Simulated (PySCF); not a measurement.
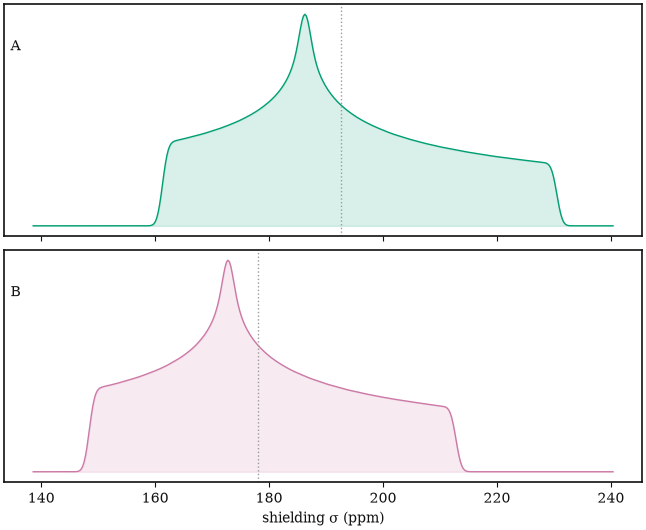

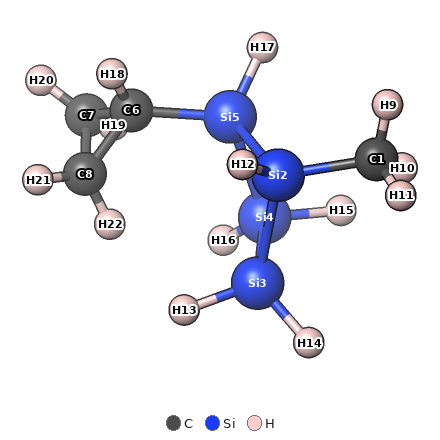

Static powder patterns (¹³C) from GIAO shielding tensors of C₄H₁₄Si₄, SMILES C[Si@@H]1[SiH2][SiH2][Si@H]1C1CC1, mPW1PW91/pcSseg-1 with PySCF 2.14.0, at a PBE0-D3(BJ)/def2-SVP geometry (no frequency check); absolute shielding, one fixed geometry of the isolated molecule without any motion, no dipolar terms. The dotted line is the isotropic value; skew is 3(σiso − σ22)/span.

Q: The panels belong to C6 and C8. Which is which?

A: panel A: C6, σ11, σ22, σ33 = 161, 186, 231 ppm, isotropic 193, span 69 ppm, skew 0.28; panel B: C8, σ11, σ22, σ33 = 148, 173, 213 ppm, isotropic 178, span 64 ppm, skew 0.24.

Note: one conformer of a flexible molecule.

Timing: the mPW1PW91/pcSseg-1 NMR shielding run behind this (22 atoms in its input) took 45 s (wall time) on one thread of Arm Neoverse V2, with a peak memory of 1.2 GiB. The host was shared with other jobs, which can slow a run.
